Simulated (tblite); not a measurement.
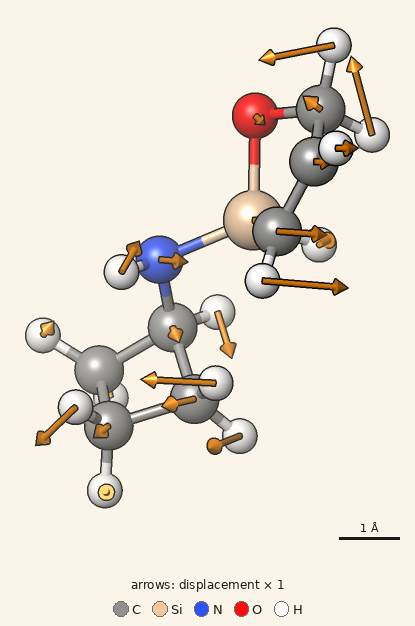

A relaxation of C₇H₁₃NOSi. The starting structure is drawn; orange arrows show the displacements, at their true length. The two geometries are superimposed by the best rigid fit.

The picture is a ball-and-stick view, seen from a free direction.

All numbers below come from tblite, GFN2-xTB geometry optimisation, gas phase. 

Question: Atoms of which element are displaced furthest, and by how much?

Answer: Hydrogen: up to 1.55 Å, against 0.94 Å for carbon.

Question: Describe the change and its energy.

Answer: The energy falls by 1.403 eV in 126 geometry steps. An H atom moves most after the best rigid fit: 1.55 Å. Largest moves by element: H 1.55 Å, C 0.94 Å, N 0.55 Å, Si 0.52 Å, O 0.26 Å. Some distances before and after: O–Si 1.744 → 1.640 Å, C–C 1.492 → 1.547 Å, N–Si 1.758 → 1.711 Å, C–H 1.137 → 1.099 Å. Bond angles that change, for instance: Si–O–C 96.7° → 114.4°, Si–N–C 108.1° → 123.1°, C–Si–N 113.5° → 123.1°. Among other motions, torsion angles change about C–O by about 45°, N–Si by about 45°, C–C by about 35°.

The GFN2-xTB geometry optimisation behind this (23 atoms in its input) took 2.4 s (wall time) on one thread of Arm Neoverse N1, with a peak memory of 0.18 GiB. The host was shared with other jobs.
